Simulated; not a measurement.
# What other settings do to the phonons of Nb2NF2 monolayer

Which inputs matter for the phonons of Nb2NF2 monolayer, and which break the run?

Main program and level: unnamed code; DFT PBE, scalar-relativistic, plane waves, PAW.

### 1. Starting point

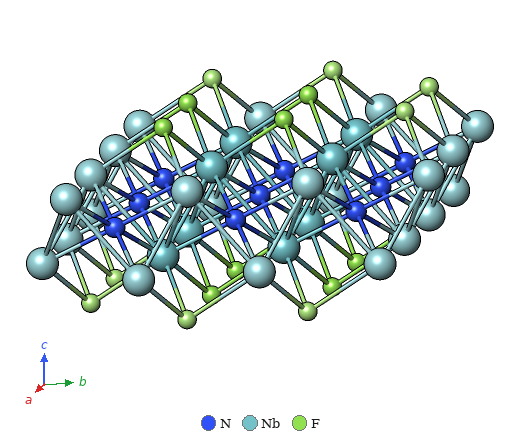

The cell as given, slightly off an axis (nitrogen blue, niobium teal, fluorine green). 2×2×1 cells are drawn. Some periodic images of atoms are drawn too.

The cell holds 5 atoms: 1 N, 2 Nb and 2 F. Cell: a = 3.274 Å, b = 3.274 Å, c = 33.200 Å, α = 90.0°, β = 90.0°, γ = 120.0°. Vacuum lies along c.

As a file:

```cif
data_structure
_symmetry_space_group_name_H-M 'P 1'
_symmetry_Int_Tables_number 1
_cell_length_a 3.2736
_cell_length_b 3.2736
_cell_length_c 33.2000
_cell_angle_alpha 90.000
_cell_angle_beta 90.000
_cell_angle_gamma 120.000
_cell_volume 308.11
loop_
_atom_site_label
_atom_site_type_symbol
_atom_site_fract_x
_atom_site_fract_y
_atom_site_fract_z
_atom_site_occupancy
N1 N 0.00000 0.00000 0.30120 1
Nb2 Nb 0.33333 0.66667 0.33183 1
Nb3 Nb 0.66667 0.33333 0.27058 1
F4 F 0.66667 0.33333 0.37150 1
F5 F 0.33333 0.66667 0.23090 1
```

### 2. Zone-centre response

The cell comes from relaxations at this level that are not shown. The zone centre comes first: it holds the modes that light can see, as far as symmetry allows. No field response is asked, since the mesh shows no gap.

Contents of input.yaml:

```yaml
crystal:
  lattice:
    - [3.2735700569, 0.0, 0.0]
    - [-1.6367850284, 2.8349948303, 0.0]
    - [0.0, 0.0, 33.2]
  atoms:
    - { symbol: "N", position: [0.0, 0.0, 0.3012048193] }
    - { symbol: Nb, position: [0.3333333333, 0.6666666667, 0.3318289633] }
    - { symbol: Nb, position: [0.6666666667, 0.3333333333, 0.2705806753] }
    - { symbol: F, position: [0.6666666667, 0.3333333333, 0.3715046654] }
    - { symbol: F, position: [0.3333333333, 0.6666666667, 0.2309049732] }
  periodic: [true, true, false]
kpoints:
  mp_grid: { grid: [12, 12, 1] }
hamiltonian:
  xc: pbe
scf:
  occupations: { method: methfessel_paxton, width: 0.15 }
output:
  eigenvalues: true
phonons:
  method: dfpt
```

Started as:

```sh
dft run input.yaml --threads 8 --pin off --max-ram 14336MiB --backend cpu --events-out ev --progress --plain --runs-dir out
```

Numbers of over 12 decimals in the logs are rounded to 6 here.

The program printed:

```text
Warning: crystal.symmetry: narrowed to the stabiliser of the run's FFT grids — unitary ops 12 → 6. A phonons.method: dfpt run fills in the rows of the dynamical matrix that it does not solve by its symmetry operations, which is exact only for operations that map its FFT grids onto themselves: filled in by any other, the frequencies could depend on the order in which like atoms are typed, or, by more than the grids' own error, on where the crystal sits among the grids' points. Excluded: 6 operations. The run can therefore solve more perturbations, solve them on more k-points, or both, and cost more. [rest of the remark cut]
Engine: dft, aarch64-unknown-linux-gnu
Pseudopotentials: kind: paw
Pseudopotential: N, paw, valence charge 5, recommended cutoff 420 eV (normal), N.paw
Pseudopotential: Nb, paw, valence charge 13, recommended cutoff 420 eV (normal), Nb.paw
Pseudopotential: F, paw, valence charge 7, recommended cutoff 420 eV (normal), F.paw
Functional definition: PBE
  parameter kappa = 0.804
  parameter beta = 0.066725
  exchange = pbe_x(kappa = kappa, mu = beta*pi^2/3)
  correlation = pbe_c(beta = beta)
Crystal: 5 atoms, lattice volume = 308.114 Å³
Basis set: ecut = 420 eV, 6135 PW (Γ), exchange–correlation on 48×48×450 points (8 copies of the dense FFT grid, shifted against one another)
Bands: 28, of which v1, the nominal top of the filled ones, is band 23 counted from 1 (22 counted from 0)
Symmetry: 12 space group operations
k-points: 43 of 144 (irreducible under 2 space group operations, time reversal used)
Non-local potential: N, projectors of the file, l = 0: 2, l = 1: 2, l = 2: 1
Non-local potential: Nb, projectors of the file, l = 0: 3, l = 1: 2, l = 2: 2, l = 3: 1
Non-local potential: F, projectors of the file, l = 0: 2, l = 1: 2, l = 2: 1
PAW form: soft (Blöchl's): semilocal exchange-correlation on the pseudo side does not see the compensation charge
PAW one-centre angular grid: N, 110 points (default); XC on 64 Gauss nodes
PAW one-centre angular grid: Nb, 590 points (default); XC on 64 Gauss nodes
PAW one-centre angular grid: F, 110 points (default); XC on 64 Gauss nodes
Initial density: superposition of atomic densities (neutral atoms: chi_scale 0, normalization atom), corrected by the library's trained network
Initial wavefunctions: pseudopotential atomic-orbital guess
Functional: x = pbe(κ = 0.804, μ = 0.219515), c = pbe(β = 0.066725)
SCF iter   1: F=—  HF=-11108.533451 eV  |F-HF|=—  |Δ(HF+E_count)|=         —  Δρ=4.70e-3  dr2=4.30e-2  ethr=1.77e-3  ⟨swp⟩=11.6  Hψ=8729  notcnv=0
preconditioner: auto → LDOS  [insulator: Δε(μ)=0.148 eV  Ē_g=8.461 eV  σ=0.150 eV  W_gap=0.59  n_scr=20 (ndim 8)  ℏωp=10.6 eV  f_vac=0.785  D(μ)=1.45/eV (n_scr^D=8)  ε∞_Penn≈2.6  β→1.0]
SCF iter   2: F=—  HF=-11108.533041 eV  |F-HF|=—  |Δ(HF+E_count)|=   4.10e-4  S|Δr|=    0.00e0  Δρ=2.35e-3  dr2=1.22e-2  ethr=9.55e-5  ⟨swp⟩=3.5  Hψ=3240  notcnv=0  defer=1
SCF iter   3: F=—  HF=-11108.529794 eV  |F-HF|=—  |Δ(HF+E_count)|=   3.25e-3  S|Δr|=    0.00e0  Δρ=6.59e-4  dr2=9.18e-4  ethr=2.70e-5  ⟨swp⟩=3.7  Hψ=2865  notcnv=0  defer=2
SCF iter   4: F=—  HF=-11108.529667 eV  |F-HF|=—  |Δ(HF+E_count)|=   1.27e-4  S|Δr|=    0.00e0  Δρ=1.69e-4  dr2=5.60e-5  ethr=2.04e-6  ⟨swp⟩=3.0  Hψ=2233  notcnv=0  defer=1
SCF iter   5: F=—  HF=-11108.529669 eV  |F-HF|=—  |Δ(HF+E_count)|=   2.53e-6  S|Δr|=    0.00e0  Δρ=2.90e-5  dr2=2.38e-6  ethr=1.24e-7  ⟨swp⟩=3.7  Hψ=2884  notcnv=0  defer=2
SCF iter   6: F=—  HF=-11108.529465 eV  |F-HF|=—  |Δ(HF+E_count)|=   2.04e-4  S|Δr|=    0.00e0  Δρ=8.60e-6  dr2=1.65e-7  ethr=5.30e-9  ⟨swp⟩=3.3  Hψ=2641  notcnv=0  defer=1
SCF iter   7: F=—  HF=-11108.529466 eV  |F-HF|=—  |Δ(HF+E_count)|=   7.32e-7  S|Δr|=    0.00e0  Δρ=1.97e-6  dr2=9.95e-9  ethr=3.67e-10  ⟨swp⟩=4.0  Hψ=2857  notcnv=0  defer=1
SCF iter   8: F=—  HF=-11108.529466 eV  |F-HF|=—  |Δ(HF+E_count)|=   8.03e-8  S|Δr|=    0.00e0  Δρ=5.52e-7  dr2=5.87e-10  ethr=2.21e-11  ⟨swp⟩=3.2  Hψ=2622  notcnv=0  defer=1
SCF iter   9: F=—  HF=-11108.529466 eV  |F-HF|=—  |Δ(HF+E_count)|=   1.30e-8  S|Δr|=    0.00e0  Δρ=1.36e-7  dr2=3.02e-11  ethr=1.31e-12  ⟨swp⟩=4.0  Hψ=2986  notcnv=0  defer=1
SCF iter  10: F=-11108.529466 eV  HF=-11108.529466 eV  |F-HF|=1.33e-10  |Δ(HF+E_count)|=  7.46e-10  S|Δr|=    0.00e0  Δρ=2.25e-8  dr2=6.13e-13  ethr=1.00e-12  ⟨swp⟩=18.1  Hψ=9967  notcnv=0
SCF 1 converged in 10 iterations: F = -11108.529466 eV  dr2 = 6.13e-13
  greatest PAW one-centre occupation: 0.998 electrons in one spin orbital (limit 2), on the Nb atom at site 2 (counted from 0), in its partial waves of l = 0
DFPT response loops at Γ: preconditioner auto → none (partly filled bands, converged f_vac=0.785); β = 0.50; Broyden in place of MSR1
SCF converged after 10 iterations
Stability not checked: this state was not tested for a lower state beside it, because cold or Methfessel-Paxton smearing, or corrected tetrahedra, fill the levels in a way that the test cannot read (fill_not_monotonic; see scf.lower_state_search)
Free energy (F): -11108.529466 eV
Harris-Foulkes:  -11108.529466 eV  (|F-HF|=1.33e-10)
Internal energy: -11108.533694 eV  (E = F + TS)
E sigma→0 (E₀):  -11108.530523 eV
Entropy (-TS):   0.004228 eV (0.846 meV/atom)
Fermi energy:    -3.940491 eV
Step filling:    the computed levels leave a gap of 0.0630 eV = 0.4 smearing widths at the electron count; against every level under it full and every level over it empty, smearing changes F+E_penalty+E_count by +0.818 meV and its σ→0 estimate by -0.239 meV
--- Per-component energies (eV) ---
  E_band       = -1063.928996
  E_kinetic    = 1335.857220
  E_local      = -130739.674791  (includes V_loc(G=0)·N_el)
  E_nonlocal   = 432.996257
  E_hartree    = 64489.892236
  E_xc         = -571.128330
  E_vxc        = -707.481419  (∫ρ·V_xc dr)
  E_paw        = -6674.840209  (= ΣΔE_a)
  E_vpaw       = -365.414941  (= ΣTr[D̂ρ^β])
  E_aug_tail   = 0.004210  (compensation charges beyond the density's cutoff)
  E_ewald      = 60618.359713
  E_smearing   = 0.004228  (= −TS)
  E_closure    = 0.000000  (closes the sum)
  Σ components = -11108.529466   (vs F -11108.529466, Δ=0.00e0)
--- Band table (eV; the first three rows and the last of 43) ---
  k-point 0: bands = [... 19 lower, -9.8475, -6.1868, -6.1868, -4.0623, -3.6367, -2.7211, -2.7211, -2.3178, ... 1 higher]
  k-point 1: bands = [... 19 lower, -9.8182, -6.3138, -6.0574, -4.1086, -3.4616, -2.8381, -2.7279, -2.5671, ... 1 higher]
  k-point 2: bands = [... 19 lower, -9.7982, -6.5957, -5.6972, -4.2909, -3.3914, -2.6813, -2.6083, -2.4786, ... 1 higher]
  k-point 42: bands = [... 19 lower, -9.9069, -6.2691, -5.7801, -3.8069, -2.5433, -2.4029, -1.8411, -1.7526, ... 1 higher]
--- Phonons (Γ-DFPT): 10 representative perturbations + reference, on 43 of 144 k-points (Σ response iterations 52) ---
  ASR residual: 4.440e-5 → 0.000e0 eV/Å²; symmetrization residual: 1.021e-5 eV/Å²
  The last average, over the group as it would stand without the narrowing to the FFT grids, took up to 2.657e-6 eV/Å² of the zone centre's force constants
  ASR residual per site (eV/Å²): 4.44e-5 2.30e-5 2.57e-5 7.49e-6 5.13e-6
  Γ frequencies (cm⁻¹): 0.00 0.00 0.00 154.29 154.29 209.57 209.57 240.90 240.90 271.68 324.01 391.52 418.38 625.83 625.83
  non-analytic LO–TO correction: not included (Born effective charges unavailable; polar crystals: no LO–TO splitting at Γ)
```

Elapsed: 76 s, on 8 threads of Arm Neoverse V1, shared host; peak memory 1.7 GiB.

Numbers from this step:

| Property | Result |
| --- | --- |
| gap on the k-mesh | 0 eV |
| sum-rule residual before enforcement | 4.44e-5 eV/Å² |
| point group | -3m |
| area per atom | 1.856 Å² |
| highest optical mode at the zone centre (no LO-TO term) | 625.8 cm⁻¹ |
| lowest optical zone-centre mode | 154.3 cm⁻¹ |

Patterns of degenerate modes are one choice out of their space. The modes at Γ (shares of kinetic energy by element, %):

```
mode  frequency (cm⁻¹)  symmetry  N %  Nb %  F %
   1               0.0  acoustic    6    78   16
   2               0.0  acoustic    6    78   16
   3               0.0  acoustic    6    78   16
   4             154.3        Eg    0    63   37
   5             154.3        Eg    0    63   37
   6             209.6        Eu    0    16   84
   7             209.6        Eu    0    16   84
   8             240.9        Eg    0    37   63
   9             240.9        Eg    0    37   63
  10             271.7       A1g    0    48   52
  11             324.0       A2u   76    14    9
  12             391.5       A2u   18     8   75
  13             418.4       A1g    0    52   48
  14             625.8        Eu   94     6    0
  15             625.8        Eu   94     6    0
```

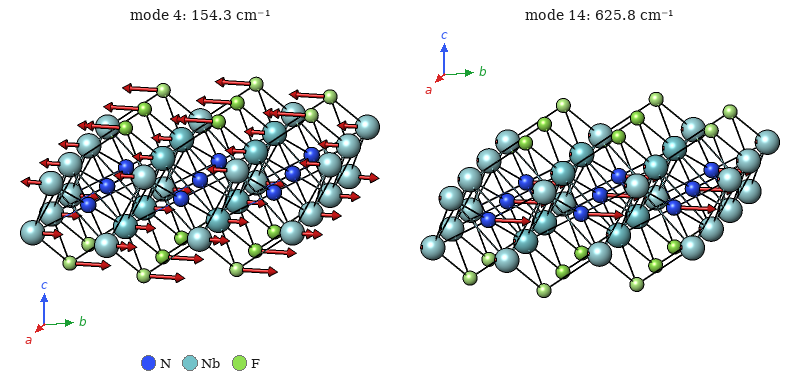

Displacement patterns of modes 4 and 14 at Γ; arrows are exaggerated. 2×2×1 cells are drawn. Some periodic images of atoms are drawn too.

Before it was imposed, the acoustic sum rule was missed by 4.4e-5 eV/Å². Small misses are needed for a sound result but don't prove that mesh and cutoff are converged. The lowest optical mode is real, 154 cm⁻¹.

### 3. The dispersion

Stability and thermal properties need the whole zone. Linear response on a 6×6×1 q mesh gives force constants as far as a supercell of that size would.

input.yaml: that of step 2 with these lines changed.

```diff
@@ -22 +22,10 @@
   method: dfpt
+  qmesh: [6, 6, 1]
+  temperatures: { t_max: 1000, t_step: 50 }
+  qpath:
+    path:
+      - [0.0, 0.0, 0.0]
+      - [0.5, 0.0, 0.0]
+      - [0.33333333, 0.33333333, 0.0]
+      - [0.0, 0.0, 0.0]
+    npoints: 10
```

The program printed:

```text
[...]
Crystal: 5 atoms, lattice volume = 308.114 Å³
Basis set: ecut = 420 eV, 6135 PW (Γ), exchange–correlation on 48×48×450 points (8 copies of the dense FFT grid, shifted against one another)
Bands: 28, of which v1, the nominal top of the filled ones, is band 23 counted from 1 (22 counted from 0)
Symmetry: 12 space group operations
k-points: 19 of 144 (irreducible under 6 space group operations, time reversal used)
[...]
SCF iter   1: F=—  HF=-11108.532962 eV  |F-HF|=—  |Δ(HF+E_count)|=         —  Δρ=4.71e-3  dr2=4.30e-2  ethr=1.77e-3  ⟨swp⟩=11.7  Hψ=3866  notcnv=0
[...]
SCF iter  10: F=-11108.529466 eV  HF=-11108.529466 eV  |F-HF|=3.09e-11  |Δ(HF+E_count)|=  7.06e-10  S|Δr|=    0.00e0  Δρ=2.25e-8  dr2=6.22e-13  ethr=1.00e-12  ⟨swp⟩=17.9  Hψ=4467  notcnv=0
SCF 1 converged in 10 iterations: F = -11108.529466 eV  dr2 = 6.22e-13
[...]
phonons: the bands overlap, so this run is a metal and interpolates without the dipole-dipole term. If the crystal is really an insulator or semiconductor, its LO-TO splitting is missing
NSCF: frozen V_eff on 19 k-points
[...]
DFPT response loops at q = (0, 0, 0) (fractional): preconditioner auto → none (partly filled bands, converged f_vac=0.785); β = 0.50; Broyden in place of MSR1
[...]
SCF converged after 10 iterations
[...]
Free energy (F): -11108.529466 eV
[...]
Internal energy: -11108.533694 eV  (E = F + TS)
E sigma→0 (E₀):  -11108.530523 eV
Entropy (-TS):   0.004228 eV (0.846 meV/atom)
Fermi energy:    -3.940490 eV
[...]
--- Band table (eV; the first three rows and the last of 19) ---
  k-point 0: bands = [... 19 lower, -9.8475, -6.1868, -6.1868, -4.0623, -3.6367, -2.7211, -2.7211, -2.3178, ... 1 higher]
  k-point 1: bands = [... 19 lower, -9.8182, -6.3138, -6.0574, -4.1086, -3.4616, -2.8381, -2.7279, -2.5671, ... 1 higher]
  k-point 2: bands = [... 19 lower, -9.7982, -6.5957, -5.6972, -4.2909, -3.3914, -2.6813, -2.6083, -2.4786, ... 1 higher]
  k-point 18: bands = [... 19 lower, -9.9514, -5.3999, -5.3999, -5.3605, -2.2849, -2.2849, -1.9622, -0.9340, ... 1 higher]
--- Phonons (Γ-DFPT): 10 representative perturbations + reference (Σ response iterations 52) ---
  ASR residual: 3.009e-5 → 0.000e0 eV/Å²; symmetrization residual: 4.490e-6 eV/Å²
[...]
ASR residual per site (eV/Å²): 3.01e-5 7.26e-6 8.92e-6 6.54e-6 6.74e-6
[...]
--- Phonons (arbitrary-q DFPT): 7 irreducible q on the 6×6×1 mesh ---
  q = [0.0000, 0.0000, 0.0000] (star 1, of the zone-centre solve; hermiticity 3.44e-7, symmetrization 4.87e-11, taken by the last average 8.83e-8): -0.00 -0.00 0.00 154.29 154.29 209.57 209.57 240.90 240.90 271.68 324.01 391.52 418.38 625.83 625.83
  q = [0.0000, 0.1667, 0.0000] (star 6, 15 solved perturbations on 78 of 144 k-point pairs; hermiticity 5.62e-7, symmetrization 9.02e-11, taken by the last average 5.66e-7): -89.18 -38.85 50.09 121.75 149.02 215.96 221.85 233.49 234.04 257.73 341.51 373.63 380.89 619.91 626.41
[...]
q = [0.1667, 0.1667, 0.0000] (star 6, 10 solved perturbations in 1110 linear systems a pass and spin channel, the states on 144 of 144 k-point pairs; hermiticity 2.13e-7, symmetrization 2.05e-10, taken by the last average 6.56e-7): -127.39 -50.68 117.98 138.52 171.80 212.47 220.48 221.29 231.87 262.28 335.96 346.49 403.53 631.05 633.43
[...]
sum rule: each row above includes the acoustic sum rule's correction from the zone centre's row sums; it moved no ω² by more than (0.76 cm⁻¹)²
  mesh force constants: q→R imaginary residual 2.81e-18; ASR residual 3.009e-5 → 0.000e0 eV/Å²; symmetrization residual 7.105e-15 eV/Å²
  interpolated dispersion: 31 rows × 15 modes
  density of states and harmonic sums: on the 24×24×1 q-mesh, interpolated from the force constants of a 6×6×1 supercell (no non-analytic term)
  largest difference from the sums on the solved wave vectors: F 3.10e-2 eV, S 4.04e-5 and C_V 9.42e-6 eV/K
  zero-point energy: 0.244028 eV/cell   skipped modes (ω ≤ 0): 122, of them read as no rigid motion or as one in doubt: 119 (1.969e0 modes/cell left out, lowest -163.37 cm⁻¹)   left out of the sums: 1.32e-1 of the cell's modes: C_V's classical limit lies that fraction below 3 k_B per atom; for a crystal, a wire or a layer, F and S can be off by more, and a phonons.interpolated_qmesh denser along its periods is the remedy for the sampling
```

It took 17 min on 8 threads; peak memory 3.1 GiB; 2.3 h of CPU time.

This step gave:

```yaml
sum_rule_residual_before_enforcement: 3.01e-5 eV/Å²
lowest_frequency_on_the_path: -163.4 cm⁻¹
highest_frequency_on_the_path_or_at_a_solved_wavevector: 642.6 cm⁻¹
lowest_mode_on_the_q_mesh_acoustic_modes_at_gamma_apart: -163.4 cm⁻¹
```

Frequencies (cm⁻¹) solved at each irreducible wavevector; negative means imaginary. Frequencies by wavevector, by row:

```
q in reciprocal lattice units  star  mode 1  mode 2  mode 3  mode 4  mode 13  mode 14  mode 15
                        0 0 0     1       0       0       0   154.3    418.4    625.8    625.8
                   0 0.1667 0     6   -89.2   -38.9    50.1   121.8    380.9    619.9    626.4
                   0 0.3333 0     6  -121.5   -26.4   126.3   154.8    417.6    631.5    637.2
                     0 -0.5 0     3  -163.4   -61.8   163.8   175.2    439.4    618.5    633.5
              0.1667 0.1667 0     6  -127.4   -50.7     118   138.5    403.5      631    633.4
              0.1667 0.3333 0    12    -144   -75.1   134.6   164.9    431.1      628    639.1
              0.3333 0.3333 0     2  -122.5   -23.9   -23.9     193    436.8    640.5    640.5
```

Symmetry leaves 7 wavevectors to solve. The lowest mode among them, the acoustic zeros apart, lies at q = (0, -0.5, 0) and is imaginary, 163.4i cm⁻¹, so the energy falls along it.

### 4. Test: three SCF iterations

The change under test: three SCF iterations. The ground state may not be reached. Against the base run the input also has no q mesh.

input.yaml: that of step 3 with these lines changed.

```diff
@@ -18,2 +18,3 @@
   occupations: { method: methfessel_paxton, width: 0.15 }
+  max_iter: 3
 output:
@@ -22,10 +23 @@
   method: dfpt
-  qmesh: [6, 6, 1]
-  temperatures: { t_max: 1000, t_step: 50 }
-  qpath:
-    path:
-      - [0.0, 0.0, 0.0]
-      - [0.5, 0.0, 0.0]
-      - [0.33333333, 0.33333333, 0.0]
-      - [0.0, 0.0, 0.0]
-    npoints: 10
```

The program printed:

```text
Warning: crystal.symmetry: narrowed to the stabiliser of the run's FFT grids — unitary ops 12 → 6. A phonons.method: dfpt run fills in the rows of the dynamical matrix that it does not solve by its symmetry operations, which is exact only for operations that map its FFT grids onto themselves: filled in by any other, the frequencies could depend on the order in which like atoms are typed, or, by more than the grids' own error, on where the crystal sits among the grids' points. Excluded: 6 operations. The run can therefore solve more perturbations, solve them on more k-points, or both, and cost more. [rest of the remark cut]
Engine: dft, aarch64-unknown-linux-gnu
Pseudopotentials: kind: paw
Pseudopotential: N, paw, valence charge 5, recommended cutoff 420 eV (normal), N.paw
Pseudopotential: Nb, paw, valence charge 13, recommended cutoff 420 eV (normal), Nb.paw
Pseudopotential: F, paw, valence charge 7, recommended cutoff 420 eV (normal), F.paw
Functional definition: PBE
  parameter kappa = 0.804
  parameter beta = 0.066725
  exchange = pbe_x(kappa = kappa, mu = beta*pi^2/3)
  correlation = pbe_c(beta = beta)
Crystal: 5 atoms, lattice volume = 308.114 Å³
Basis set: ecut = 420 eV, 6135 PW (Γ), exchange–correlation on 48×48×450 points (8 copies of the dense FFT grid, shifted against one another)
Bands: 28, of which v1, the nominal top of the filled ones, is band 23 counted from 1 (22 counted from 0)
Symmetry: 12 space group operations
k-points: 43 of 144 (irreducible under 2 space group operations, time reversal used)
Non-local potential: N, projectors of the file, l = 0: 2, l = 1: 2, l = 2: 1
Non-local potential: Nb, projectors of the file, l = 0: 3, l = 1: 2, l = 2: 2, l = 3: 1
Non-local potential: F, projectors of the file, l = 0: 2, l = 1: 2, l = 2: 1
PAW form: soft (Blöchl's): semilocal exchange-correlation on the pseudo side does not see the compensation charge
PAW one-centre angular grid: N, 110 points (default); XC on 64 Gauss nodes
PAW one-centre angular grid: Nb, 590 points (default); XC on 64 Gauss nodes
PAW one-centre angular grid: F, 110 points (default); XC on 64 Gauss nodes
Initial density: superposition of atomic densities (neutral atoms: chi_scale 0, normalization atom), corrected by the library's trained network
Initial wavefunctions: pseudopotential atomic-orbital guess
Functional: x = pbe(κ = 0.804, μ = 0.219515), c = pbe(β = 0.066725)
SCF iter   1: F=—  HF=-11108.534513 eV  |F-HF|=—  |Δ(HF+E_count)|=         —  Δρ=4.70e-3  dr2=4.28e-2  ethr=1.77e-3  ⟨swp⟩=9.7  Hψ=18971  notcnv=0
preconditioner: auto → LDOS  [insulator: Δε(μ)=0.148 eV  Ē_g=8.461 eV  σ=0.150 eV  W_gap=0.59  n_scr=20 (ndim 8)  ℏωp=10.6 eV  f_vac=0.785  D(μ)=1.45/eV (n_scr^D=8)  ε∞_Penn≈2.6  β→1.0]
SCF iter   2: F=—  HF=-11108.532631 eV  |F-HF|=—  |Δ(HF+E_count)|=   1.88e-3  S|Δr|=    0.00e0  Δρ=2.25e-3  dr2=1.08e-2  ethr=9.51e-5  ⟨swp⟩=8.8  Hψ=9768  notcnv=0
SCF iter   3: F=—  HF=-11108.529570 eV  |F-HF|=—  |Δ(HF+E_count)|=   3.06e-3  S|Δr|=    0.00e0  Δρ=6.03e-4  dr2=7.92e-4  ethr=2.39e-5  ⟨swp⟩=7.3  Hψ=8931  notcnv=0
Error: did not converge after 3 iterations: dr2 = 7.92e-4 (threshold 1.00e-11), under the density mixer `msr1`, which `scf.mixing.algorithm: auto` chose by the deck's other keys (type `scf.mixing.algorithm: msr1` to keep it); raise `scf.max_iter`, which need not help a stalled SCF, or adjust the mixing (`scf.mixing`) or, under a smearing, its width (`scf.occupations.width`, in either direction: another width is another result); this SCF holds its density and magnetisation to the symmetry operations that it keeps, and cannot end on a state that breaks one of them: if the state sought breaks one, re-run with `crystal.symmetry.detect: [rest of the remark cut]
```

The job ended after 3.1 s (8 threads; peak memory 0.91 GiB).

No converged result was reached; the numbers in the log don't describe the system.

The fault put into the input: too few SCF iterations.

[end of part 1 of 2]

[Logs are printed without paths, hosts, clocks, repeated set-up lines and the standing remarks that a program may print on its own settings, such as how far it seeks lower states.]

[Hosts, paths, dates, database ids (printed as entryN), source tags and the programs' standing remarks are cut or masked in the printed files.]
